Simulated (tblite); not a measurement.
**Geometry relaxation, with input and output: C6H15PSi4 (part 1 of 3)**

System: C6H15PSi4.
Method: GFN2-xTB geometry optimisation, gas phase (tblite 0.8.0).

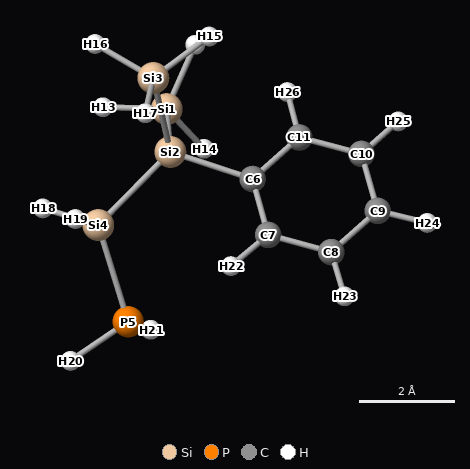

The input geometry (ball-and-stick view, seen on its broad side; atoms are numbered from 1 in the order of the input). Bond lengths as drawn: C–C 1.36 to 1.40 Å, C–H 1.08 to 1.10 Å, C–Si 1.85 Å, H–P 1.46 to 1.48 Å, H–Si 1.46 to 1.49 Å, P–Si 2.19 Å and Si–Si 2.20 to 2.25 Å.

**The input**
```
{"job": {"kind": "relax", "xc": "GFN2-xTB", "basis": "xTB"}, "charge": 0, "multiplicity": 1}
Si     1.010100     1.139300     2.338700
Si     0.743400     0.812900     0.131300
Si     0.330100     2.756100    -0.899600
Si     2.526400    -0.032300    -0.831700
P      2.579800    -2.218300    -0.953200
C     -0.790700    -0.201500    -0.060600
C     -0.905100    -1.239500    -0.925300
C     -2.094400    -1.958000    -1.014200
C     -3.159000    -1.588300    -0.206500
C     -3.036700    -0.526600     0.671000
C     -1.861100     0.172300     0.752900
H      0.080000     2.186700     2.848500
H      2.386400     1.467400     2.699900
H      0.687900    -0.111900     3.036100
H     -1.046700     3.215500    -0.609700
H      1.355000     3.736200    -0.568600
H      0.422800     2.452600    -2.338500
H      3.714000     0.449600    -0.078800
H      2.654400     0.593800    -2.155900
H      3.931900    -2.564000    -1.440400
H      2.468000    -2.875600     0.343500
H     -0.057100    -1.506400    -1.537000
H     -2.201800    -2.787100    -1.690400
H     -4.098700    -2.125700    -0.260900
H     -3.877300    -0.234000     1.303200
H     -1.782800     1.009600     1.459400
```

The first line tells a small driver script what to run in tblite; the rest is the geometry in Å.

Hardware: 2 CPU threads, shared host.

Launch command:
```bash
OMP_NUM_THREADS=2 python <driver script> task.json out
```

**Log**
```
step      E/eV     max force
  0    -811.72305    2.351
  1    -811.97802    1.432
  2    -812.22015    1.042
  3    -812.33823    1.114
  4    -812.49552    0.637
  5    -812.55059    0.447
  6    -812.58893    0.529
  7    -812.62327    0.510
  8    -812.65439    0.402
  9    -812.69249    0.366
 10    -812.71689    0.345
 11    -812.73492    0.347
 12    -812.75011    0.246
 13    -812.76187    0.194
 14    -812.76937    0.154
 15    -812.77321    0.162
 16    -812.77599    0.118
 17    -812.77843    0.096
 18    -812.78038    0.097
 19    -812.78175    0.086
 20    -812.78271    0.076
 21    -812.78361    0.083
 22    -812.78445    0.062
 23    -812.78501    0.055
 24    -812.78539    0.040
 25    -812.78579    0.055
 26    -812.78636    0.087
 27    -812.78707    0.093
 28    -812.78776    0.060
 29    -812.78833    0.048
 30    -812.78891    0.062
 31    -812.78968    0.112
 32    -812.79059    0.126
 33    -812.79137    0.089
 34    -812.79193    0.059
 35    -812.79243    0.071
 36    -812.79307    0.080
 37    -812.79388    0.078
 38    -812.79477    0.102
 39    -812.79558    0.093
 40    -812.79630    0.065
 41    -812.79697    0.073
 42    -812.79758    0.069
 43    -812.79823    0.086
 44    -812.79913    0.102
 45    -812.80050    0.146
 46    -812.80226    0.164
 47    -812.80376    0.106
 48    -812.80455    0.057
 49    -812.80493    0.054
 50    -812.80535    0.089
 51    -812.80606    0.122
 52    -812.80705    0.123
 53    -812.80805    0.081
 54    -812.80879    0.048
 55    -812.80934    0.051
 56    -812.80991    0.081
 57    -812.81062    0.093
 58    -812.81166    0.080
 59    -812.81260    0.060
 60    -812.81324    0.053
 61    -812.81381    0.052
 62    -812.81425    0.053
 63    -812.81462    0.048
 64    -812.81493    0.037
 65    -812.81519    0.034
 66    -812.81542    0.042
 67    -812.81563    0.047
 68    -812.81582    0.039
 69    -812.81601    0.032
 70    -812.81616    0.034
 71    -812.81637    0.035
 72    -812.81658    0.037
 73    -812.81678    0.028
 74    -812.81696    0.034
 75    -812.81715    0.045
 76    -812.81738    0.044
 77    -812.81763    0.040
 78    -812.81784    0.031
 79    -812.81801    0.031
 80    -812.81816    0.040
 81    -812.81833    0.035
 82    -812.81852    0.036
 83    -812.81878    0.042
 84    -812.81914    0.047
 85    -812.81959    0.055
 86    -812.81997    0.039
 87    -812.82015    0.044
 88    -812.82023    0.035
 89    -812.82035    0.026
 90    -812.82051    0.030
 91    -812.82069    0.038
 92    -812.82092    0.036
 93    -812.82114    0.043
 94    -812.82136    0.037
 95    -812.82157    0.024
 96    -812.82178    0.030
 97    -812.82202    0.035
 98    -812.82234    0.042
 99    -812.82269    0.045
100    -812.82297    0.032
101    -812.82313    0.030
102    -812.82324    0.034
103    -812.82337    0.038
104    -812.82355    0.032
105    -812.82389    0.027
106    -812.82406    0.030
107    -812.82432    0.034
108    -812.82462    0.041
109    -812.82505    0.048
110    -812.82561    0.049
111    -812.82630    0.064
112    -812.82695    0.044
113    -812.82741    0.069
114    -812.82775    0.040
115    -812.82796    0.037
116    -812.82821    0.032
117    -812.82848    0.025
118    -812.82877    0.027
119    -812.82899    0.025
120    -812.82915    0.023
121    -812.82931    0.034
122    -812.82948    0.041
123    -812.82972    0.055
124    -812.82998    0.048
125    -812.83024    0.024
126    -812.83033    0.024
127    -812.83049    0.030
128    -812.83063    0.025
129    -812.83081    0.029
130    -812.83096    0.028
131    -812.83106    0.021
132    -812.83112    0.017
133    -812.83119    0.019
134    -812.83126    0.024
135    -812.83134    0.027
136    -812.83141    0.020
137    -812.83148    0.018
138    -812.83156    0.022
139    -812.83165    0.025
140    -812.83175    0.028
141    -812.83183    0.026
142    -812.83191    0.024
143    -812.83200    0.024
144    -812.83207    0.020
145    -812.83213    0.017
146    -812.83218    0.016
147    -812.83225    0.016
148    -812.83233    0.022
149    -812.83239    0.020
150    -812.83243    0.015
151    -812.83247    0.015
152    -812.83251    0.016
153    -812.83255    0.015
154    -812.83261    0.017
155    -812.83267    0.014
156    -812.83272    0.013
157    -812.83278    0.017
158    -812.83282    0.018
159    -812.83286    0.013
160    -812.83290    0.011
161    -812.83293    0.011
162    -812.83297    0.017
163    -812.83302    0.015
164    -812.83306    0.013
165    -812.83309    0.013
166    -812.83311    0.016
167    -812.83314    0.018
168    -812.83317    0.013
169    -812.83320    0.012
170    -812.83323    0.011
171    -812.83325    0.016
172    -812.83328    0.018
173    -812.83333    0.014
174    -812.83338    0.020
175    -812.83343    0.020
176    -812.83350    0.020
177    -812.83358    0.026
178    -812.83366    0.042
179    -812.83374    0.030
180    -812.83385    0.043
181    -812.83404    0.044
182    -812.83434    0.049
183    -812.83473    0.039
184    -812.83474    0.129
185    -812.83527    0.043
186    -812.83559    0.035
187    -812.83596    0.074
188    -812.83637    0.072
189    -812.83690    0.106
190    -812.83769    0.095
191    -812.83783    0.209
192    -812.83903    0.065
193    -812.83960    0.036
194    -812.84002    0.188
195    -812.84083    0.035
196    -812.84127    0.036
197    -812.84169    0.134
198    -812.84220    0.035
199    -812.84248    0.034
200    -812.84333    0.047
201    -812.84364    0.046
202    -812.84412    0.043
203    -812.84447    0.030
204    -812.84471    0.043
205    -812.84493    0.033
206    -812.84518    0.054
207    -812.84548    0.044
208    -812.84570    0.037
209    -812.84588    0.030
210    -812.84601    0.026
211    -812.84612    0.018
212    -812.84620    0.017
213    -812.84627    0.020
214    -812.84631    0.015
215    -812.84634    0.014
216    -812.84637    0.010
217    -812.84640    0.014
218    -812.84644    0.016
219    -812.84649    0.016
220    -812.84654    0.020
221    -812.84661    0.019
222    -812.84667    0.015
223    -812.84675    0.018
224    -812.84683    0.018
225    -812.84690    0.015
226    -812.84695    0.013
227    -812.84698    0.013
228    -812.84701    0.013
229    -812.84706    0.015
230    -812.84711    0.015
231    -812.84715    0.017
232    -812.84720    0.015
233    -812.84725    0.013
234    -812.84729    0.014
235    -812.84734    0.019
236    -812.84739    0.023
237    -812.84744    0.024
238    -812.84749    0.021
239    -812.84752    0.021
240    -812.84755    0.021
241    -812.84759    0.016
242    -812.84763    0.012
243    -812.84767    0.013
244    -812.84771    0.017
245    -812.84774    0.016
246    -812.84777    0.010
247    -812.84779    0.011
248    -812.84781    0.010
```

**Trajectory as extended XYZ (Å, eV, eV/Å), 19 of the 249 frames kept, from step=0 to step=248**
```
26
Properties=species:S:1:pos:R:3:forces:R:3 step=0 energy=-811.72305
Si    1.0101    1.1393    2.3387   -0.1740   0.0930   1.3270
Si    0.7434    0.8129    0.1313   -0.6430   0.2750   0.6450
Si    0.3301    2.7561   -0.8996   -0.6400   0.8460  -0.8370
Si    2.5264   -0.0323   -0.8317    2.3130  -0.3270  -0.2680
P     2.5798   -2.2183   -0.9532    0.1530  -1.7700  -0.8620
C    -0.7907   -0.2015   -0.0606   -0.2560   0.8960   1.0240
C    -0.9051   -1.2395   -0.9253   -0.5500  -1.1360  -0.7540
C    -2.0944   -1.9580   -1.0142   -0.0720   0.2850   0.2700
C    -3.1590   -1.5883   -0.2065   -0.0910  -0.3070  -0.2670
C    -3.0367   -0.5266    0.6710   -0.6310   0.1730   0.3920
C    -1.8611    0.1723    0.7529   -0.0900   0.1600   0.1720
H     0.0800    2.1867    2.8485    0.3860  -0.2690  -0.0330
H     2.3864    1.4674    2.6999   -0.0140   0.1240   0.0780
H     0.6879   -0.1119    3.0361   -0.0120   0.1100   0.1480
H    -1.0467    3.2155   -0.6097    0.3710   0.1250  -0.1210
H     1.3550    3.7362   -0.5686   -0.0810   0.2080  -0.0200
H     0.4228    2.4526   -2.3385   -0.0790   0.3100   0.0350
H     3.7140    0.4496   -0.0788   -0.1000   0.0370  -0.1700
H     2.6544    0.5938   -2.1559    0.1430  -0.3710  -0.0820
H     3.9319   -2.5640   -1.4404   -1.1240   0.4120   1.1070
H     2.4680   -2.8756    0.3435    0.7200   0.9420  -0.8840
H    -0.0571   -1.5064   -1.5370    0.0270  -0.1350  -0.1290
H    -2.2018   -2.7871   -1.6904    0.0670  -0.0940  -0.1160
H    -4.0987   -2.1257   -0.2609    0.1140   0.0050  -0.0190
H    -3.8773   -0.2340    1.3032    0.1820  -0.1640  -0.2070
H    -1.7828    1.0096    1.4594    0.0800  -0.4260  -0.4300
26
Properties=species:S:1:pos:R:3:forces:R:3 step=14 energy=-812.76937
Si    1.0224    1.1092    2.4848   -0.0370   0.0300  -0.0580
Si    0.7643    0.8427    0.1751    0.0980  -0.0450  -0.1070
Si    0.3028    2.8143   -0.9927   -0.0590   0.0160   0.0190
Si    2.6410   -0.1227   -0.8560    0.0640   0.0730  -0.0440
P     2.5592   -2.3381   -1.1548    0.0620  -0.0180   0.0660
C    -0.8145   -0.2037   -0.0173    0.0680   0.0540  -0.0120
C    -0.9436   -1.2606   -0.9100   -0.0140   0.0080   0.0390
C    -2.1296   -1.9669   -1.0069    0.0300   0.0130   0.0000
C    -3.2094   -1.6196   -0.2154   -0.0600   0.0050   0.0250
C    -3.1035   -0.5579    0.6679    0.0140   0.0210   0.0180
C    -1.9168    0.1409    0.7606    0.0010  -0.0070   0.0050
H     0.1648    2.1748    2.9966   -0.0730   0.0690   0.0530
H     2.3807    1.5084    2.8340    0.1290  -0.0170   0.0320
H     0.6889   -0.0916    3.2457    0.0100  -0.0670   0.0690
H    -1.0129    3.3701   -0.6907   -0.1050   0.0130   0.0110
H     1.2553    3.8603   -0.6380    0.1080   0.0740   0.0140
H     0.3597    2.6531   -2.4441    0.0040   0.0010  -0.0530
H     3.8661    0.3006   -0.1408   -0.0950  -0.1070  -0.0570
H     2.8272    0.3649   -2.2293    0.0250   0.0310  -0.0310
H     3.9250   -2.5404   -1.2734   -0.0840   0.0510   0.0540
H     2.5773   -2.6035    0.2016   -0.0060  -0.0820  -0.0080
H    -0.1088   -1.5482   -1.5369    0.0520   0.0280   0.0310
H    -2.2090   -2.7897   -1.7008   -0.0100  -0.0350  -0.0230
H    -4.1336   -2.1723   -0.2837   -0.0370  -0.0300  -0.0200
H    -3.9407   -0.2735    1.2878   -0.0530  -0.0300  -0.0060
H    -1.8332    0.9724    1.4500   -0.0330  -0.0520  -0.0170
26
Properties=species:S:1:pos:R:3:forces:R:3 step=28 energy=-812.78776
Si    1.0324    1.1169    2.4794    0.0190  -0.0040   0.0150
Si    0.7681    0.8573    0.1574   -0.0090   0.0090   0.0160
Si    0.2864    2.8441   -0.9906    0.0040   0.0110  -0.0010
Si    2.6252   -0.1270   -0.8928   -0.0200  -0.0550  -0.0020
P     2.5521   -2.3546   -1.1458   -0.0090   0.0170   0.0010
C    -0.8166   -0.1913   -0.0102    0.0180   0.0030   0.0010
C    -0.9350   -1.2558   -0.8965    0.0000   0.0090   0.0060
C    -2.1170   -1.9679   -1.0061    0.0080   0.0110   0.0180
C    -3.2065   -1.6225   -0.2245   -0.0150  -0.0150  -0.0070
C    -3.1099   -0.5645    0.6657    0.0170  -0.0200  -0.0190
C    -1.9260    0.1402    0.7663    0.0110  -0.0050  -0.0160
H     0.1717    2.1791    3.0104    0.0170   0.0070  -0.0080
H     2.4046    1.4867    2.8367   -0.0010   0.0030  -0.0190
H     0.7084   -0.0824    3.2580    0.0010  -0.0050  -0.0170
H    -1.0394    3.3849   -0.6893   -0.0110   0.0090   0.0170
H     1.2587    3.8841   -0.6465   -0.0080   0.0090   0.0140
H     0.3448    2.6885   -2.4452   -0.0090   0.0010  -0.0190
H     3.8544    0.2282   -0.1690    0.0310   0.0170   0.0480
H     2.8633    0.3597   -2.2583   -0.0250  -0.0070  -0.0360
H     3.9207   -2.5116   -1.2217    0.0190  -0.0150  -0.0030
H     2.5535   -2.6290    0.2085   -0.0440   0.0100   0.0100
H    -0.0889   -1.5432   -1.5103    0.0090   0.0270   0.0220
H    -2.1858   -2.7938   -1.7011   -0.0050   0.0290   0.0320
H    -4.1290   -2.1776   -0.3063   -0.0200  -0.0130  -0.0050
H    -3.9558   -0.2913    1.2820    0.0180  -0.0210  -0.0320
H    -1.8555    0.9655    1.4630    0.0020  -0.0110  -0.0150
26
Properties=species:S:1:pos:R:3:forces:R:3 step=41 energy=-812.79697
Si    1.0748    1.1245    2.4580   -0.0040   0.0060   0.0010
Si    0.7656    0.8846    0.1452    0.0120  -0.0070   0.0160
Si    0.2640    2.8793   -0.9793   -0.0120   0.0020  -0.0020
Si    2.6001   -0.1480   -0.9040    0.0220   0.0590   0.0020
P     2.5287   -2.3708   -1.1437    0.0030  -0.0640   0.0070
C    -0.8124   -0.1733    0.0017    0.0030   0.0000  -0.0080
C    -0.9045   -1.2444   -0.8787    0.0020   0.0010  -0.0080
C    -2.0736   -1.9728   -1.0052   -0.0090   0.0100   0.0030
C    -3.1807   -1.6354   -0.2458   -0.0080  -0.0140   0.0020
C    -3.1062   -0.5793    0.6480   -0.0010   0.0010  -0.0110
C    -1.9336    0.1422    0.7667    0.0000  -0.0080  -0.0160
H     0.2405    2.1978    3.0051    0.0060   0.0060   0.0200
H     2.4580    1.4703    2.7888    0.0210   0.0010   0.0070
H     0.7406   -0.0849    3.2145    0.0060   0.0020   0.0200
H    -1.0612    3.4061   -0.6470   -0.0050  -0.0020   0.0050
H     1.2266    3.9251   -0.6254    0.0020  -0.0010  -0.0050
H     0.2990    2.7401   -2.4373    0.0000   0.0130   0.0070
H     3.8212    0.1978   -0.1512   -0.0210   0.0240  -0.0660
H     2.8222    0.3097   -2.2859    0.0250   0.0090   0.0520
H     3.8991   -2.5443   -1.1175   -0.0160  -0.0080   0.0030
H     2.4243   -2.6353    0.2085   -0.0380   0.0000   0.0090
H    -0.0409   -1.5181   -1.4735   -0.0100  -0.0140  -0.0190
H    -2.1231   -2.8010   -1.6975    0.0070   0.0050   0.0060
H    -4.0990   -2.1943   -0.3478   -0.0090  -0.0190   0.0080
H    -3.9655   -0.3193    1.2501    0.0100   0.0000  -0.0080
H    -1.8850    0.9662    1.4667    0.0180  -0.0020  -0.0210
```

The GFN2-xTB geometry optimisation behind this (26 atoms in its input) took 4.6 s on 2 threads of Intel Xeon 6975P-C, with a peak memory of 0.18 GiB. The machine was shared with other jobs, which can slow a run.
